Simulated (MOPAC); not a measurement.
**CH6BNS (SMILES CB(N)S) at PM6-DH2**

What is the adiabatic ionisation energy of CH6BNS at PM6-DH2? 

Program for the calculation: MOPAC 23.2.5.

4 further runs of the same task are left out: 4 set aside as unsound or not needed.

## 1. Starting point

CH6BNS: 10 atoms, total charge 0, spin state singlet. As SMILES, `CB(N)S`. All atoms were displaced at random from a relaxed shape. The run starts from this shape.

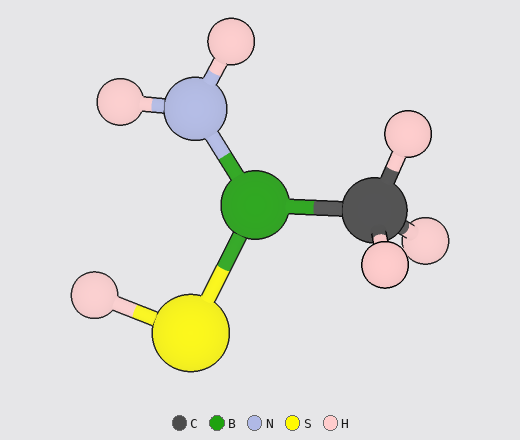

Viewed from a chosen angle; carbon dark grey, boron green, nitrogen light blue, sulfur yellow, hydrogen pink.

## 2. A geometry optimisation at PM6-DH2

Input file run.mop:

```
SINGLET GNORM=0.01 DISP CYCLES=300 PRECISE MULLIK PM6-DH2 AUX(PRECISION=9) THREADS=1
CH6BNS charge 0
CB(N)S
C     -1.112420     0.586190    -0.581125
B      0.194478    -0.104339    -0.088670
N      0.484829    -0.311113     1.285367
S      1.422627    -0.617265    -1.392164
H     -0.888825     1.489668    -1.160257
H     -1.788756     0.884651     0.215974
H     -1.686013    -0.065173    -1.244968
H      1.290704    -0.754868     1.636289
H     -0.181878    -0.027400     1.963166
H      2.347772    -1.113697    -0.589055
```

Run with:

```console
$ mopac run.mop
```

run.out:

```text
MOPAC v23.2.5
PM6-DH2 CALCULATION RESULTS
[...]
 *  GNORM      - EXIT WHEN GRADIENT NORM DROPS BELOW 0.010
[...]
           Empirical Formula: C H6 N B S  =    10 atoms
      MOLECULAR POINT GROUP   :   Cs
[...]
 CYCLE:     1 TIME:   0.004 TIME LEFT:  2.00D  GRAD.:    51.832 HEAT: -49.08665
[...]
 CYCLE:    43 TIME:   0.004 TIME LEFT:  2.00D  GRAD.:     0.010 HEAT: -50.58480
[...]
     SCF FIELD WAS ACHIEVED
[...]
                              SUM =        -50.58480 KCAL/MOL = FINAL HEAT OF FORMATION
          TOTAL ENERGY            =       -615.71911 EV
          ELECTRONIC ENERGY       =      -1992.62114 EV
          CORE-CORE REPULSION     =       1376.90202 EV
          COSMO AREA              =        114.75 SQUARE ANGSTROMS
          COSMO VOLUME            =        101.36 CUBIC ANGSTROMS
          GRADIENT NORM           =          0.00987          =       0.00312 PER ATOM
          IONIZATION POTENTIAL    =          8.908598 EV
          HOMO LUMO ENERGIES (EV) =         -8.909  0.572
          NO. OF FILLED LEVELS    =         12
          MOLECULAR WEIGHT        =         74.9351         POINT GROUP:  Cs
[...]
                             CARTESIAN COORDINATES
   1    C       -1.109054599     0.587729906    -0.606059038
   2    B        0.205602612    -0.096449449    -0.076667166
   3    N        0.483108352    -0.319313440     1.278927293
   4    S        1.384003124    -0.599918771    -1.362061960
   5    H       -0.852735961     1.476014012    -1.189828379
   6    H       -1.774960856     0.884776821     0.203245539
   7    H       -1.644427435    -0.104446482    -1.261730846
   8    H        1.314971584    -0.752641759     1.614206289
   9    H       -0.157770634    -0.047020709     1.994907741
  10    H        2.384127111    -1.141915914    -0.638652509
           Empirical Formula: C H6 N B S  =    10 atoms
[...]
              NET ATOMIC CHARGES AND DIPOLE CONTRIBUTIONS
  ATOM NO.   TYPE          CHARGE      No. of ELECS.   s-Pop       p-Pop       d-Pop
    1          C          -0.554621        4.5546     1.08820     3.46642
    2          B           0.251128        2.7489     0.97665     1.77222
    3          N          -0.476283        5.4763     1.44510     4.03118
    4          S          -0.369240        6.3692     1.91490     4.33734     0.11700
    5          H           0.169190        0.8308     0.83081
    6          H           0.149560        0.8504     0.85044
    7          H           0.169108        0.8309     0.83089
    8          H           0.239988        0.7600     0.76001
    9          H           0.241569        0.7584     0.75843
   10          H           0.179601        0.8204     0.82040
 DIPOLE           X         Y         Z       TOTAL
 POINT-CHG.    -0.272    -0.045     2.791     2.804
 HYBRID        -0.036    -0.004     0.329     0.331
 SUM           -0.307    -0.048     3.120     3.135
[...]
 * JOB ENDED NORMALLY *
[...]
```

Wall time 0.14 s (1 thread of Arm Neoverse V2, shared host).

The path in brief:

```tsv
step	energy from the first frame kept (eV)	largest force (eV/Å)
0	0.0000	1.3041
2	-0.0470	0.4751
4	-0.0547	0.4878
6	-0.0613	0.1598
8	-0.0630	0.0724
10	-0.0639	0.0709
12	-0.0644	0.0355
14	-0.0648	0.0241
16	-0.0649	0.0173
18	-0.0649	0.0075
20	-0.0650	0.0054
22	-0.0650	0.0013
24	-0.0650	0.0011
26	-0.0650	0.0009
28	-0.0650	0.0006
30	-0.0650	0.0023
32	-0.0650	0.0006
34	-0.0650	0.0004
36	-0.0650	0.0003
38	-0.0650	0.0032
40	-0.0650	0.0004
42	-0.0650	0.0003
```

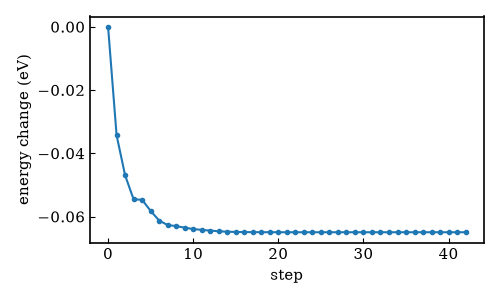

Energy along the run.

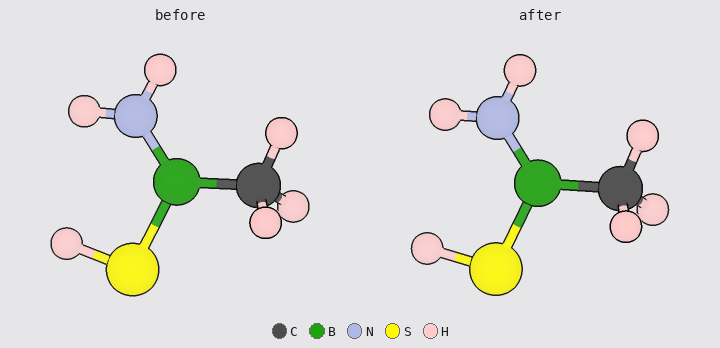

Before and after, at one scale.

After the run. Bond lengths: C1–B2 1.574 Å, B2–N3 1.402 Å, B2–S4 1.815 Å, C1–H5 1.093 Å, C1–H6 1.089 Å, C1–H7 1.093 Å, N3–H8 0.996 Å, N3–H9 0.999 Å, S4–H10 1.348 Å. Some angles: C1–B2–N3 124.0°, C1–B2–S4 115.1°, N3–B2–S4 120.8°, B2–C1–H5 109.7°, B2–C1–H6 112.3°, B2–C1–H7 109.6°, B2–N3–H8 124.1°, B2–N3–H9 121.5°, B2–S4–H10 102.3°, H5–C1–H6 108.6°.

## 3. The doublet cation: a geometry optimisation at PM6-DH2

Input file run.mop:

```
PM6-DH2 DOUBLET GNORM=0.05 CYCLES=300 CHARGE=1 UHF DISP THREADS=1 AUX(PRECISION=6)


C     -1.109055 1     0.587730 1    -0.606059 1
B      0.205603 1    -0.096449 1    -0.076667 1
N      0.483108 1    -0.319313 1     1.278927 1
S      1.384003 1    -0.599919 1    -1.362062 1
H     -0.852736 1     1.476014 1    -1.189828 1
H     -1.774961 1     0.884777 1     0.203246 1
H     -1.644427 1    -0.104446 1    -1.261731 1
H      1.314972 1    -0.752642 1     1.614206 1
H     -0.157771 1    -0.047021 1     1.994908 1
H      2.384127 1    -1.141916 1    -0.638653 1
```

Run with:

```console
$ mopac run.mop
```

run.out, shortened:

```text
MOPAC v23.2.5
PM6-DH2 CALCULATION RESULTS
[...]
 *  GNORM      - EXIT WHEN GRADIENT NORM DROPS BELOW 0.050
[...]
           Empirical Formula: C H6 N B S  =    10 atoms
      MOLECULAR POINT GROUP   :   Cs
[...]
 CYCLE:     1 TIME:   0.008 TIME LEFT:  2.00D  GRAD.:    53.384 HEAT:  148.3444
[...]
 CYCLE:    27 TIME:   0.000 TIME LEFT:  2.00D  GRAD.:     0.037 HEAT:  146.7581
[...]
     SCF FIELD WAS ACHIEVED
[...]
                              SUM =        146.75810 KCAL/MOL = FINAL HEAT OF FORMATION
          TOTAL ENERGY            =       -607.16119 EV
          ELECTRONIC ENERGY       =      -1979.87112 EV
          CORE-CORE REPULSION     =       1372.70993 EV
          COSMO AREA              =        115.63 SQUARE ANGSTROMS
          COSMO VOLUME            =        101.90 CUBIC ANGSTROMS
          GRADIENT NORM           =          0.03664          =       0.01159 PER ATOM
          IONIZATION POTENTIAL    =         15.490813 EV
          ALPHA SOMO LUMO (EV)    =        -15.839 -5.626
          BETA  SOMO LUMO (EV)    =        -15.491 -8.147
          NO. OF ALPHA ELECTRONS  =         12
          NO. OF BETA  ELECTRONS  =         11
          MOLECULAR WEIGHT        =         74.9351         POINT GROUP:  Cs
[...]
                             CARTESIAN COORDINATES
[...]
              NET ATOMIC CHARGES AND DIPOLE CONTRIBUTIONS
  ATOM NO.   TYPE          CHARGE      No. of ELECS.   s-Pop       p-Pop       d-Pop
    1          C          -0.601955        4.6020     1.09457     3.50738
    2          B           0.267387        2.7326     0.97544     1.75717
    3          N          -0.392955        5.3930     1.44452     3.94843
    4          S           0.406544        5.5935     1.88885     3.52997     0.17464
    5          H           0.198233        0.8018     0.80177
    6          H           0.202546        0.7975     0.79745
    7          H           0.198665        0.8013     0.80133
    8          H           0.264719        0.7353     0.73528
    9          H           0.282388        0.7176     0.71761
   10          H           0.174428        0.8256     0.82557
 DIPOLE           X         Y         Z       TOTAL
 POINT-CHG.     1.984    -1.050     0.783     2.378
 HYBRID         0.101    -0.066     0.281     0.306
 SUM            2.085    -1.116     1.064     2.594
[...]
 * JOB ENDED NORMALLY *
[...]
```

Wall time 0.12 s (1 thread of Arm Neoverse V2, shared host).

Step by step:

```tsv
step	energy from the first frame kept (eV)	largest force (eV/Å)
0	0.0000	1.5126
2	-0.0317	1.2200
4	-0.0500	0.5782
6	-0.0618	0.1616
8	-0.0653	0.0762
10	-0.0674	0.0763
12	-0.0680	0.0383
14	-0.0683	0.0269
16	-0.0686	0.0272
18	-0.0687	0.0140
20	-0.0688	0.0072
22	-0.0688	0.0030
24	-0.0688	0.0012
26	-0.0688	0.0008
```

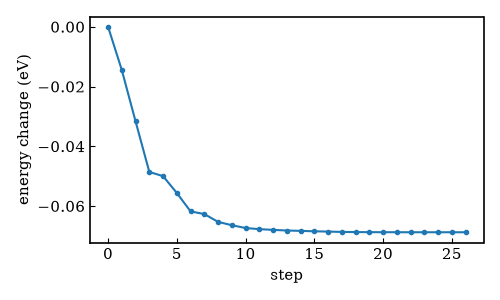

Energy along the run.

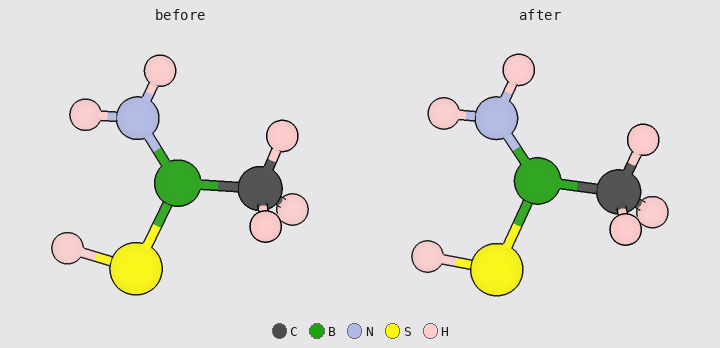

Before and after, at one scale.

After the run. Bond lengths: C1–B2 1.555 Å, B2–N3 1.379 Å, B2–S4 1.858 Å, C1–H5 1.098 Å, C1–H6 1.101 Å, C1–H7 1.098 Å, N3–H8 1.004 Å, N3–H9 1.015 Å, S4–H10 1.339 Å. Some angles: C1–B2–N3 129.7°, C1–B2–S4 110.0°, N3–B2–S4 120.3°, B2–C1–H5 113.0°, B2–C1–H6 110.7°, B2–C1–H7 112.8°, B2–N3–H8 127.3°, B2–N3–H9 120.1°, B2–S4–H10 107.1°, H5–C1–H6 106.2°.

## 4. What came out

At PM6-DH2:

| quantity | value |
| --- | --- |
| run 1, PM6-DH2: total energy at the end | -22.62726 Eh |
| run 1, PM6-DH2: dipole moment | 3.14 D |
| run 1, PM6-DH2: HOMO energy | -8.91 eV |
| run 1, PM6-DH2: LUMO energy | 0.57 eV |
| run 1, PM6-DH2: HOMO–LUMO gap | 9.48 eV |
| run 1, PM6-DH2: dispersion energy | -1.89 kJ/mol |
| run 1, PM6-DH2: heat of formation | -50.6 kcal/mol |
| doublet cation: total energy at the end | -22.31276 Eh |
| doublet cation: HOMO energy (over α and β) | -15.49 eV |
| doublet cation: LUMO energy (over α and β) | -8.15 eV |
| doublet cation: dispersion energy | -1.92 kJ/mol |
| doublet cation: heat of formation | 146.8 kcal/mol |
| doublet cation: ⟨S²⟩ | 0.766 |
| adiabatic ionisation energy (to the doublet cation, no zero-point term) | 8.558 eV |

What this shows: The adiabatic ionisation energy (to the doublet cation, no zero-point term) is 8.56 eV (197 kcal/mol). The optimisation (run 1, PM6-DH2) took 42 steps and changed the energy by -0.065 eV. The optimisation (doublet cation) took 26 steps and changed the energy by -0.069 eV.
